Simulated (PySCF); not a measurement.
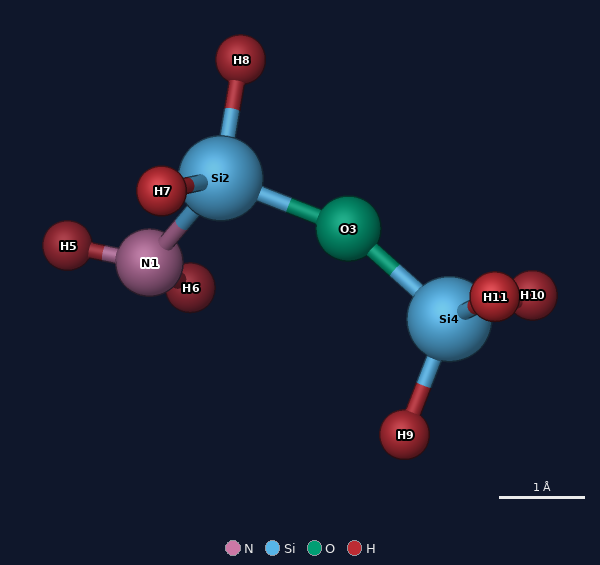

Fig. 1: The input geometry (ball-and-stick view, seen at a tilt; atoms are numbered from 1 in the order of the input).

# Si2NH7O: geometry relaxation

System: Si2NH7O.
Method: PBE0-D3(BJ)/def2-SVPD geometry optimisation, gas phase (PySCF 2.14.0).

**Input**
```
{"job": {"xc": "PBE0", "basis": "def2-SVPD", "d3": "d3bj", "grid": 2, "kind": "geom"}, "charge": 0, "multiplicity": 1}
N      0.572966    -1.351283     1.330961
Si     0.714297     0.331921     1.001540
O     -0.256367     0.645961    -0.257098
Si    -0.895117     0.534456    -1.734192
H      1.109705    -1.750750     2.082165
H     -0.339789    -1.776661     1.293025
H      2.106219     0.561999     0.628051
H      0.219430     1.256675     2.025117
H     -0.530732    -0.748817    -2.333039
H     -2.339550     0.640628    -1.531098
H     -0.361061     1.655872    -2.505432
```

The first line tells a small driver script what to run in PySCF; the rest is the geometry in Å.

Machine: 1 CPU thread, shared host.

Launch command:
```bash
OMP_NUM_THREADS=1 python <driver script> task.json out
```

**Log**
```
step   0  E = -712.60228607  max force = 0.012779
step   1  E = -712.60826986  max force = 0.001817
step   2  E = -712.60855452  max force = 0.001966
step   3  E = -712.60902518  max force = 0.002980
step   4  E = -712.60980788  max force = 0.005697
step   5  E = -712.61058526  max force = 0.006466
step   6  E = -712.61138892  max force = 0.004174
step   7  E = -712.61194263  max force = 0.001947
step   8  E = -712.61203380  max force = 0.001885
step   9  E = -712.61237816  max force = 0.003981
step  10  E = -712.61249670  max force = 0.002707
step  11  E = -712.61261105  max force = 0.001439
step  12  E = -712.61263459  max force = 0.000914
step  13  E = -712.61265369  max force = 0.000494
step  14  E = -712.61265849  max force = 0.000182
optimisation converged
```

**Trajectory as extended XYZ (Å, eV, eV/Å), 15 frames, from step=0 to step=14**
```
11
Properties=species:S:1:pos:R:3:forces:R:3 step=0 energy=-19390.89589
N     0.5730   -1.3513    1.3310    0.0075  -0.0860   0.0817
Si    0.7143    0.3319    1.0015    0.0494  -0.3980   0.2009
O    -0.2564    0.6460   -0.2571   -0.0004   0.3034   0.5145
Si   -0.8951    0.5345   -1.7342   -0.2679   0.0340  -0.4743
H     1.1097   -1.7508    2.0822    0.2286  -0.2131   0.1556
H    -0.3398   -1.7767    1.2930   -0.2380  -0.0856   0.0348
H     2.1062    0.5620    0.6280    0.6571   0.2381   0.0734
H     0.2194    1.2567    2.0251    0.0574   0.2978   0.5623
H    -0.5307   -0.7488   -2.3330    0.0644  -0.4957  -0.3890
H    -2.3396    0.6406   -1.5311   -0.6280   0.0241  -0.2305
H    -0.3611    1.6559   -2.5054    0.0699   0.3809  -0.5293
11
Properties=species:S:1:pos:R:3:forces:R:3 step=1 energy=-19391.05871
N     0.5726   -1.3612    1.3920   -0.0805  -0.0398  -0.0011
Si    0.7218    0.3229    1.0246    0.0174   0.0439   0.0285
O    -0.2709    0.6596   -0.2568   -0.0362   0.0737   0.0135
Si   -0.9201    0.5466   -1.7790    0.0341  -0.0502  -0.0022
H     1.1683   -1.7858    2.0918    0.0519   0.0034  -0.0736
H    -0.3523   -1.7742    1.4184    0.0183   0.0116   0.0302
H     2.1535    0.5990    0.7029   -0.0192  -0.0398  -0.0186
H     0.3079    1.2403    2.1334   -0.0557  -0.0022  -0.0935
H    -0.5597   -0.7570   -2.4120    0.0142   0.0037   0.0251
H    -2.4066    0.6464   -1.6843    0.0299  -0.0004   0.0473
H    -0.4144    1.6628   -2.6310    0.0258  -0.0038   0.0443
11
Properties=species:S:1:pos:R:3:forces:R:3 step=2 energy=-19391.06646
N     0.5637   -1.3586    1.3809   -0.0579   0.0159   0.0195
Si    0.7136    0.3289    1.0275    0.0497  -0.0298  -0.0170
O    -0.2792    0.6708   -0.2487   -0.0624   0.1011   0.0304
Si   -0.9154    0.5434   -1.7720    0.0358  -0.0481  -0.0152
H     1.1807   -1.7957    2.0534    0.0489  -0.0148  -0.0594
H    -0.3602   -1.7711    1.4239    0.0063   0.0034   0.0407
H     2.1426    0.5952    0.6918    0.0114  -0.0240   0.0196
H     0.2974    1.2525    2.1261   -0.0399  -0.0033  -0.0246
H    -0.5478   -0.7669   -2.3856    0.0003   0.0002  -0.0018
H    -2.4001    0.6467   -1.6770    0.0009  -0.0008   0.0064
H    -0.3952    1.6543   -2.6203    0.0068   0.0001   0.0014
11
Properties=species:S:1:pos:R:3:forces:R:3 step=3 energy=-19391.07927
N     0.5420   -1.3504    1.3613   -0.0461   0.0843   0.0468
Si    0.6931    0.3423    1.0335    0.1080  -0.1533  -0.0682
O    -0.3055    0.7066   -0.2284   -0.0839   0.1446   0.0672
Si   -0.9052    0.5397   -1.7593    0.0293  -0.0500  -0.0546
H     1.2187   -1.8211    1.9471    0.0371  -0.0265  -0.0480
H    -0.3773   -1.7606    1.4651   -0.0029  -0.0139   0.0570
H     2.1214    0.5801    0.6781    0.0358   0.0162   0.0631
H     0.2797    1.2684    2.1256   -0.0147  -0.0005   0.0582
H    -0.5226   -0.7861   -2.3275   -0.0152  -0.0035  -0.0304
H    -2.3891    0.6485   -1.6842   -0.0275   0.0004  -0.0444
H    -0.3551    1.6321   -2.6113   -0.0198   0.0021  -0.0467
11
Properties=species:S:1:pos:R:3:forces:R:3 step=4 energy=-19391.10056
N     0.4960   -1.3319    1.3309   -0.0561   0.1592   0.1079
Si    0.6542    0.3665    1.0434    0.1592  -0.2930  -0.1112
O    -0.3608    0.7873   -0.1868   -0.1064   0.2162   0.0936
Si   -0.8827    0.5336   -1.7328    0.0079  -0.0515  -0.1108
H     1.2702   -1.8659    1.6996    0.0295  -0.0343  -0.0312
H    -0.3943   -1.7410    1.5797   -0.0022  -0.0388   0.0544
H     2.0816    0.5528    0.6580    0.0547   0.0719   0.0837
H     0.2566    1.2874    2.1389    0.0271  -0.0172   0.1598
H    -0.4735   -0.8199   -2.2085   -0.0224  -0.0112  -0.0525
H    -2.3665    0.6482   -1.7194   -0.0503  -0.0021  -0.0979
H    -0.2808    1.5823   -2.6032   -0.0411   0.0008  -0.0958
11
Properties=species:S:1:pos:R:3:forces:R:3 step=5 energy=-19391.12172
N     0.4371   -1.3031    1.2994   -0.0566   0.1818   0.2252
Si    0.6061    0.3976    1.0506    0.1584  -0.3325  -0.1040
O    -0.4353    0.9079   -0.1293   -0.0815   0.2240   0.0532
Si   -0.8486    0.5249   -1.6857   -0.0404  -0.0187  -0.1550
H     1.2486   -1.9025    1.3119    0.0242  -0.0390  -0.0126
H    -0.3610   -1.7259    1.7512   -0.0166  -0.0448   0.0031
H     2.0261    0.5292    0.6193    0.0470   0.1389   0.0388
H     0.2476    1.2919    2.1763    0.0716  -0.0715   0.2339
H    -0.4085   -0.8597   -2.0252   -0.0147  -0.0180  -0.0484
H    -2.3291    0.6360   -1.7777   -0.0493  -0.0118  -0.1213
H    -0.1826    1.5032   -2.5909   -0.0421  -0.0085  -0.1127
11
Properties=species:S:1:pos:R:3:forces:R:3 step=6 energy=-19391.14359
N     0.4291   -1.2995    1.3151    0.0045   0.1311   0.1704
Si    0.6001    0.3968    1.0485    0.0644  -0.2147  -0.0659
O    -0.4501    0.9310   -0.1225   -0.0274   0.1183   0.0192
Si   -0.8459    0.5304   -1.6858   -0.0259  -0.0009  -0.0842
H     1.2296   -1.9108    1.2514    0.0001  -0.0393  -0.0246
H    -0.3420   -1.7233    1.8108   -0.0125  -0.0115  -0.0109
H     2.0147    0.5431    0.6008    0.0167   0.0895   0.0241
H     0.2648    1.2615    2.2071    0.0420  -0.0502   0.1312
H    -0.3996   -0.8572   -2.0066   -0.0083  -0.0129  -0.0264
H    -2.3255    0.6342   -1.8133   -0.0250  -0.0053  -0.0701
H    -0.1751    1.4934   -2.6057   -0.0287  -0.0041  -0.0628
11
Properties=species:S:1:pos:R:3:forces:R:3 step=7 energy=-19391.15865
N     0.4252   -1.2935    1.3480    0.1001   0.0169   0.0596
Si    0.5930    0.3928    1.0443   -0.0473   0.0115   0.0139
O    -0.4689    0.9602   -0.1148    0.0469  -0.0635  -0.0488
Si   -0.8415    0.5388   -1.6879   -0.0178   0.0366   0.0217
H     1.1837   -1.9325    1.1598   -0.0394  -0.0298  -0.0396
H    -0.3043   -1.7113    1.9068   -0.0271   0.0194  -0.0140
H     1.9961    0.5702    0.5717   -0.0038   0.0084  -0.0010
H     0.2907    1.2116    2.2485   -0.0123   0.0000  -0.0058
H    -0.3865   -0.8521   -1.9869    0.0016  -0.0009   0.0052
H    -2.3186    0.6312   -1.8627    0.0008  -0.0006   0.0031
H    -0.1688    1.4839   -2.6270   -0.0017   0.0019   0.0055
11
Properties=species:S:1:pos:R:3:forces:R:3 step=8 energy=-19391.16113
N     0.4272   -1.2904    1.3578    0.0969  -0.0004   0.0569
Si    0.5931    0.3933    1.0446   -0.0563   0.0487   0.0167
O    -0.4712    0.9659   -0.1122    0.0571  -0.0888  -0.0642
Si   -0.8390    0.5393   -1.6862   -0.0194   0.0456   0.0392
H     1.1573   -1.9452    1.1185   -0.0398  -0.0199  -0.0381
H    -0.2915   -1.7029    1.9341   -0.0257   0.0192  -0.0184
H     1.9930    0.5772    0.5649   -0.0073  -0.0019  -0.0044
H     0.2937    1.2054    2.2544   -0.0143  -0.0034  -0.0175
H    -0.3790   -0.8515   -1.9792    0.0027   0.0000   0.0064
H    -2.3158    0.6261   -1.8683    0.0039  -0.0010   0.0114
H    -0.1677    1.4824   -2.6284    0.0022   0.0018   0.0121
11
Properties=species:S:1:pos:R:3:forces:R:3 step=9 energy=-19391.17050
N     0.4630   -1.2814    1.4181    0.0262  -0.0981   0.0692
Si    0.6107    0.3869    1.0462   -0.0889   0.2047  -0.0432
O    -0.4607    0.9581   -0.1132    0.0697  -0.1370  -0.0830
Si   -0.8338    0.5431   -1.6901   -0.0040   0.0490   0.0972
H     1.0092   -2.0102    0.9843    0.0101   0.0174  -0.0580
H    -0.2374   -1.6481    2.0459   -0.0263   0.0062  -0.0084
H     1.9951    0.6121    0.5410   -0.0073  -0.0445  -0.0005
H     0.3061    1.1750    2.2707   -0.0106  -0.0016  -0.0448
H    -0.3456   -0.8366   -1.9963    0.0040   0.0038   0.0050
H    -2.3129    0.5957   -1.8716    0.0117  -0.0016   0.0374
H    -0.1935    1.5050   -2.6351    0.0156   0.0016   0.0291
11
Properties=species:S:1:pos:R:3:forces:R:3 step=10 energy=-19391.17373
N     0.4757   -1.2805    1.4323   -0.0084  -0.0757   0.0827
Si    0.6170    0.3866    1.0475   -0.0635   0.1392  -0.0508
O    -0.4517    0.9464   -0.1177    0.0622  -0.0930  -0.0408
Si   -0.8334    0.5422   -1.6921   -0.0082   0.0330   0.0593
H     0.9774   -2.0196    0.9626    0.0130   0.0332  -0.0444
H    -0.2328   -1.6358    2.0586   -0.0076  -0.0036  -0.0177
H     2.0018    0.6122    0.5443   -0.0055  -0.0293  -0.0026
H     0.3036    1.1775    2.2668   -0.0019  -0.0049  -0.0262
H    -0.3388   -0.8323   -2.0124    0.0025   0.0037   0.0012
H    -2.3141    0.5865   -1.8581    0.0067  -0.0024   0.0223
H    -0.2047    1.5163   -2.6318    0.0107  -0.0001   0.0169
11
Properties=species:S:1:pos:R:3:forces:R:3 step=11 energy=-19391.17684
N     0.4899   -1.2820    1.4583   -0.0260   0.0319   0.0740
Si    0.6261    0.3847    1.0524    0.0024  -0.0460  -0.0242
O    -0.4270    0.9109   -0.1342    0.0185   0.0286   0.0278
Si   -0.8378    0.5416   -1.7032   -0.0112  -0.0117  -0.0195
H     0.9924   -2.0204    0.9870   -0.0078   0.0354  -0.0126
H    -0.2575   -1.6323    2.0418    0.0309  -0.0309  -0.0277
H     2.0185    0.6015    0.5686    0.0021  -0.0082  -0.0017
H     0.2916    1.1947    2.2518   -0.0047  -0.0020  -0.0010
H    -0.3456   -0.8233   -2.0656   -0.0007   0.0028  -0.0039
H    -2.3221    0.5830   -1.8291   -0.0022  -0.0003  -0.0063
H    -0.2284    1.5412   -2.6279   -0.0013   0.0005  -0.0050
11
Properties=species:S:1:pos:R:3:forces:R:3 step=12 energy=-19391.17748
N     0.4999   -1.2804    1.4688   -0.0334   0.0307   0.0470
Si    0.6262    0.3844    1.0532    0.0196  -0.0313  -0.0023
O    -0.4259    0.9115   -0.1332    0.0084   0.0161   0.0244
Si   -0.8367    0.5416   -1.7015   -0.0137  -0.0018  -0.0355
H     0.9600   -2.0155    0.9523    0.0245  -0.0049  -0.0197
H    -0.2396   -1.6333    2.0596   -0.0047  -0.0204  -0.0059
H     2.0176    0.5979    0.5657    0.0015   0.0094  -0.0072
H     0.2901    1.1926    2.2521    0.0060   0.0053   0.0166
H    -0.3415   -0.8216   -2.0657    0.0000  -0.0014  -0.0006
H    -2.3211    0.5795   -1.8260   -0.0032  -0.0010  -0.0095
H    -0.2289    1.5429   -2.6254   -0.0050  -0.0007  -0.0073
11
Properties=species:S:1:pos:R:3:forces:R:3 step=13 energy=-19391.17800
N     0.4985   -1.2811    1.4727   -0.0056   0.0252   0.0208
Si    0.6250    0.3833    1.0550    0.0114  -0.0254   0.0061
O    -0.4234    0.9077   -0.1358   -0.0040   0.0141   0.0042
Si   -0.8391    0.5429   -1.7048   -0.0037  -0.0034  -0.0143
H     0.9837   -2.0100    0.9698    0.0057  -0.0029  -0.0061
H    -0.2467   -1.6436    2.0505   -0.0014  -0.0120  -0.0075
H     2.0180    0.5948    0.5709    0.0006   0.0028  -0.0024
H     0.2874    1.1967    2.2508    0.0018   0.0023   0.0049
H    -0.3492   -0.8210   -2.0735    0.0000  -0.0010   0.0006
H    -2.3236    0.5858   -1.8275   -0.0014  -0.0001  -0.0039
H    -0.2305    1.5441   -2.6284   -0.0034   0.0004  -0.0023
11
Properties=species:S:1:pos:R:3:forces:R:3 step=14 energy=-19391.17813
N     0.5004   -1.2810    1.4773    0.0093   0.0039   0.0012
Si    0.6248    0.3824    1.0566    0.0027  -0.0044   0.0039
O    -0.4213    0.9047   -0.1376   -0.0080   0.0083  -0.0039
Si   -0.8410    0.5434   -1.7068    0.0026  -0.0046   0.0013
H     0.9958   -2.0057    0.9779   -0.0009  -0.0017   0.0004
H    -0.2494   -1.6503    2.0446   -0.0038  -0.0025  -0.0033
H     2.0187    0.5938    0.5745   -0.0003  -0.0008   0.0006
H     0.2854    1.1990    2.2501   -0.0002   0.0011  -0.0020
H    -0.3542   -0.8208   -2.0786    0.0000   0.0000   0.0006
H    -2.3257    0.5890   -1.8276   -0.0003  -0.0001   0.0004
H    -0.2334    1.5451   -2.6306   -0.0011   0.0008   0.0008
```

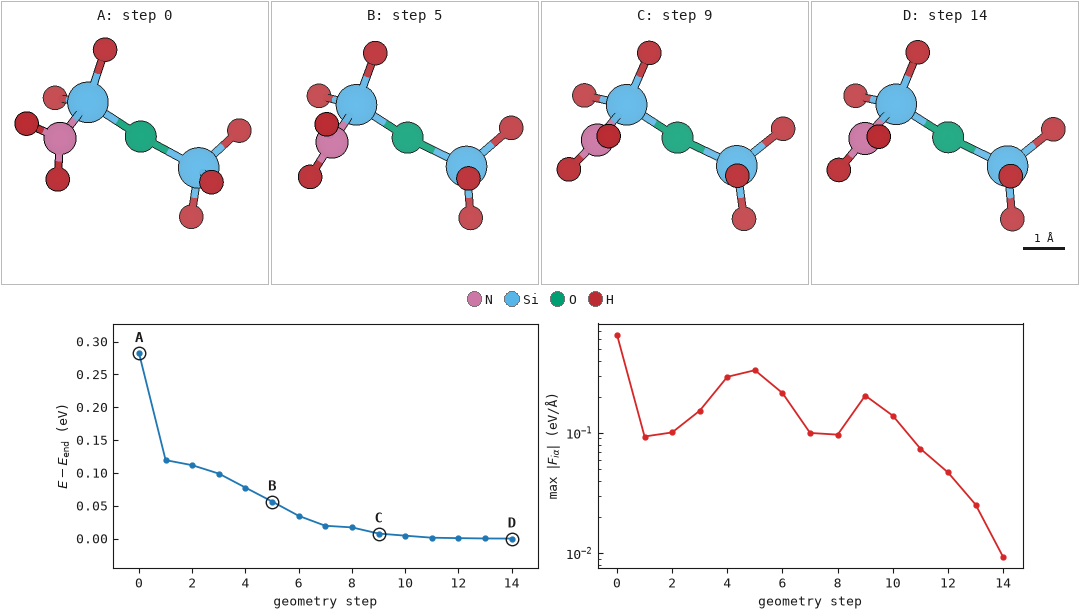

Fig. 2: Frames of the relaxation (ball-and-stick view, seen at a tilt) above the curves, on which the letters mark them (steps are counted from 0).

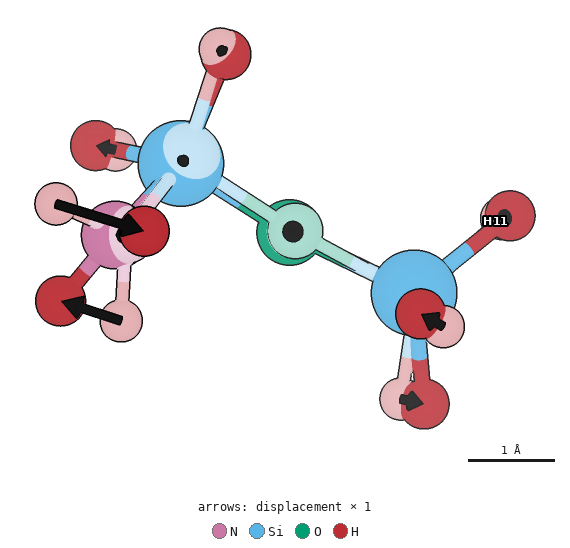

Fig. 3: Start (faint) and end (solid) with the displacements as black arrows, at true length (ball-and-stick view, seen at a tilt). The two geometries are laid on each other by the best rigid fit. After 14 geometry steps the energy has fallen by 0.282 eV. The largest force component goes from 0.66 to 0.0093 eV/Å. H5 moves most after the best rigid fit: 1.14 Å. Largest moves by element: H 1.14 Å, O 0.33 Å, N 0.17 Å, Si 0.12 Å. Among the contacts that change: Si2–O3 1.620 → 1.671 Å, O3–Si4 1.613 → 1.664 Å, Si4–H9 1.462 → 1.495 Å, Si2–H7 1.459 → 1.490 Å. Among the angles that change: Si2–O3–Si4 159.3° → 139.8°, N1–Si2–O3 106.8° → 115.6°, N1–Si2–H8 117.1° → 108.6°. (Atoms are counted from 1 in the order of the input.)

**Key numbers**

| quantity | value |
| --- | --- |
| outcome | converged |
| total energy | −712.612658 hartree |
| dipole moment | 1.57 D |
| point group | C1 |
| wall time | 2.2 min |
| peak memory | 0.63 GiB |

Hardware: one thread of Arm Neoverse V2. The machine was shared with other jobs.
